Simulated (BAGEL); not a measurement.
**Si3H8 (Si(SiH3)2H2): HF/6-31G(d) (density fitting with qzvpp-jkfit, spherical functions)**

Aim: the energy change on altering one bond length of Si3H8 (Si(SiH3)2H2) at HF/6-31G* (density fitting with qzvpp-jkfit, spherical functions), from 2 runs. 

Program for the calculation: BAGEL 1.2.2.

2 further runs of the same task are left out: 2 set aside as unsound or not needed.

### Step 1. The molecule

The species is Si3H8 (11 atoms), meant as a singlet with charge 0. SMILES: `[H][Si]([H])([SiH3])[SiH3]`. The coordinates come from a GFN2-xTB relaxation.

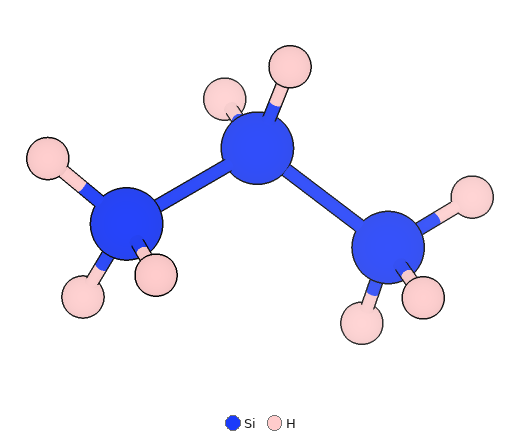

The structure, seen from a chosen angle (silicon blue, hydrogen pink).

### Step 2. A single-point energy at HF/6-31G(d) (density fitting with qzvpp-jkfit, spherical functions)

hf.json

```json
{ "bagel": [

{
  "title": "molecule",
  "basis": "6-31gs.json",
  "df_basis": "qzvpp-jkfit",
  "angstrom": true,
  "geometry": [
    { "atom": "Si", "xyz": [   -0.736800,    0.003350,   -0.522300 ] },
    { "atom": "Si", "xyz": [   -0.862030,   -0.016470,    1.788900 ] },
    { "atom": "H", "xyz": [   -0.286800,   -1.242650,    2.349110 ] },
    { "atom": "H", "xyz": [   -2.220600,    0.081010,    2.326940 ] },
    { "atom": "H", "xyz": [   -0.109270,    1.097380,    2.373740 ] },
    { "atom": "Si", "xyz": [    1.402940,    0.014150,   -1.405390 ] },
    { "atom": "H", "xyz": [    2.140680,   -1.199470,   -1.043110 ] },
    { "atom": "H", "xyz": [    2.187030,    1.142290,   -0.893750 ] },
    { "atom": "H", "xyz": [    1.459060,    0.105200,   -2.866260 ] },
    { "atom": "H", "xyz": [   -1.487810,    1.159150,   -1.043480 ] },
    { "atom": "H", "xyz": [   -1.486400,   -1.143950,   -1.064400 ] }
  ]
},
{ "title": "hf", "charge": 0 },
{ "title": "print", "file": "orbitals.molden", "orbitals": true }

]}
```

The basis set 6-31G* is read from a file made from the Basis Set Exchange's data (not shown).

Launch:

```sh
$ BAGEL_NUM_THREADS=1 BAGEL hf.json > hf.out
```

Log:

```text
* using 1 threads per process

  ===============================================================
  ===============================================================

  *** Geometry ***

  { "atom" : "Si", "xyz" : [     -1.392350,      0.006331,     -0.987004 ] },
  { "atom" : "Si", "xyz" : [     -1.629001,     -0.031124,      3.380531 ] },
  { "atom" : "H", "xyz" : [     -0.541973,     -2.348268,      4.439175 ] },
  { "atom" : "H", "xyz" : [     -4.196326,      0.153087,      4.397279 ] },
  { "atom" : "H", "xyz" : [     -0.206490,      2.073748,      4.485718 ] },
  { "atom" : "Si", "xyz" : [      2.651172,      0.026740,     -2.655802 ] },
  { "atom" : "H", "xyz" : [      4.045299,     -2.266670,     -1.971192 ] },
  { "atom" : "H", "xyz" : [      4.132888,      2.158615,     -1.688943 ] },
  { "atom" : "H", "xyz" : [      2.757224,      0.198799,     -5.416446 ] },
  { "atom" : "H", "xyz" : [     -2.811553,      2.190476,     -1.971891 ] },
  { "atom" : "H", "xyz" : [     -2.808889,     -2.161752,     -2.011424 ] },

  Number of auxiliary basis functions:      528

  Since a DF basis is specified, we compute 2- and 3-index integrals:
    o Being stored without compression. Storage requirement is 0.021 GB

  Number of basis functions:       70
  Number of electrons      :       50

    * METHOD: MOLECULE                             0.83

  *** RHF ***

  === Nuclear Repulsion ===
   193.9257468405

      * DIIS with orbital gradients will be used.

  === RHF iteration (6-31gs.json) ===
      0       -871.31777253          0.00899535           0.15
      1       -871.37428628          0.00272404           0.15
      2       -871.37950062          0.00059559           0.15
      3       -871.37975943          0.00010110           0.13
      4       -871.37977043          0.00001315           0.17
      5       -871.37977068          0.00000276           0.20
      6       -871.37977069          0.00000059           0.19
      7       -871.37977069          0.00000014           0.13
      8       -871.37977069          0.00000003           0.14
      9       -871.37977069          0.00000000           0.15
    * SCF iteration converged.

    * Permanent dipole moment:
           (    0.053128,    -0.001833,     0.037542) a.u.

    * METHOD: HF                                   1.97

    * METHOD: PRINT                                0.02

  ===============================================================
```

Run time: 3.6 s. Hardware: 1 thread of Intel Xeon at 2.50GHz (Skylake/Cascade Lake), shared host.

### Step 3. The distorted shape at the same level

hf.json

```json
{ "bagel": [

{
  "title": "molecule",
  "basis": "6-31gs.json",
  "df_basis": "qzvpp-jkfit",
  "angstrom": true,
  "geometry": [
    { "atom": "Si", "xyz": [   -0.361996,    0.577007,   -0.251247 ] },
    { "atom": "Si", "xyz": [   -0.487226,    0.557187,    2.059953 ] },
    { "atom": "H", "xyz": [    0.088004,   -0.668993,    2.620163 ] },
    { "atom": "H", "xyz": [   -1.845796,    0.654667,    2.597993 ] },
    { "atom": "H", "xyz": [    0.265534,    1.671037,    2.644793 ] },
    { "atom": "Si", "xyz": [    1.777744,    0.587807,   -1.134337 ] },
    { "atom": "H", "xyz": [    2.515484,   -0.625813,   -0.772057 ] },
    { "atom": "H", "xyz": [    2.561834,    1.715947,   -0.622697 ] },
    { "atom": "H", "xyz": [    1.833864,    0.678857,   -2.595207 ] },
    { "atom": "H", "xyz": [   -1.113006,    1.732807,   -0.772427 ] },
    { "atom": "H", "xyz": [   -1.486400,   -1.143950,   -1.064400 ] }
  ]
},
{
  "title": "hf",
  "charge": 0
},
{
  "title": "print",
  "file": "orbitals.molden",
  "orbitals": true
}

]}
```

The basis set 6-31G* is read from a file made from the Basis Set Exchange's data (not shown).

Launch:

```sh
$ BAGEL_NUM_THREADS=1 BAGEL hf.json > hf.out
```

Log:

```text
* using 1 threads per process

  ===============================================================
  ===============================================================

  *** Geometry ***

  { "atom" : "Si", "xyz" : [     -0.684073,      1.090385,     -0.474788 ] },
  { "atom" : "Si", "xyz" : [     -0.920724,      1.052931,      3.892747 ] },
  { "atom" : "H", "xyz" : [      0.166303,     -1.264214,      4.951390 ] },
  { "atom" : "H", "xyz" : [     -3.488049,      1.237141,      4.909495 ] },
  { "atom" : "H", "xyz" : [      0.501787,      3.157802,      4.997934 ] },
  { "atom" : "Si", "xyz" : [      3.359449,      1.110794,     -2.143586 ] },
  { "atom" : "H", "xyz" : [      4.753576,     -1.182615,     -1.458976 ] },
  { "atom" : "H", "xyz" : [      4.841165,      3.242670,     -1.176727 ] },
  { "atom" : "H", "xyz" : [      3.465501,      1.282854,     -4.904230 ] },
  { "atom" : "H", "xyz" : [     -2.103277,      3.274531,     -1.459675 ] },
  { "atom" : "H", "xyz" : [     -2.808889,     -2.161752,     -2.011424 ] },

  Number of auxiliary basis functions:      528

  Since a DF basis is specified, we compute 2- and 3-index integrals:
    o Being stored without compression. Storage requirement is 0.021 GB

  Number of basis functions:       70
  Number of electrons      :       50

    * METHOD: MOLECULE                             1.10

  *** RHF ***

  === Nuclear Repulsion ===
   191.3882247044

      * DIIS with orbital gradients will be used.

  === RHF iteration (6-31gs.json) ===
      0       -871.23528332          0.00927476           0.18
      1       -871.29697125          0.00304064           0.21
      2       -871.30304397          0.00092983           0.18
      3       -871.30370852          0.00010829           0.11
      4       -871.30372100          0.00001637           0.11
      5       -871.30372136          0.00000392           0.19
      6       -871.30372138          0.00000082           0.15
      7       -871.30372138          0.00000013           0.17
      8       -871.30372138          0.00000003           0.19
      9       -871.30372138          0.00000001           0.26
    * SCF iteration converged.

    * Permanent dipole moment:
           (   -0.299833,    -0.447644,    -0.216804) a.u.

    * METHOD: HF                                   2.35

    * METHOD: PRINT                                0.01

  ===============================================================
```

Run time: 4.2 s. Hardware: 1 thread of Intel Xeon at 2.50GHz (Skylake/Cascade Lake), shared host.

### Step 4. What came out

At HF/6-31G* (density fitting with qzvpp-jkfit, spherical functions):

```
                                                           quantity          value
                                          first shape: total energy  -871.37977 Eh
                                         first shape: dipole moment         0.17 D
                                           first shape: HOMO energy      -10.86 eV
                                           first shape: LUMO energy        3.01 eV
                                         first shape: HOMO–LUMO gap       13.87 eV
                                      distorted shape: total energy  -871.30372 Eh
                                     distorted shape: dipole moment         1.48 D
                                       distorted shape: HOMO energy      -10.11 eV
                                       distorted shape: LUMO energy        1.64 eV
                                     distorted shape: HOMO–LUMO gap       11.75 eV
energy change with the Si1–H11 bond stretched from 1.474 to 2.211 Å       2.069 eV
```

What this shows: With the Si1–H11 bond stretched from 1.474 to 2.211 Å the energy rises by 2.07 eV (48 kcal/mol). The first shape isn't relaxed at this level, so the change isn't measured from a minimum.
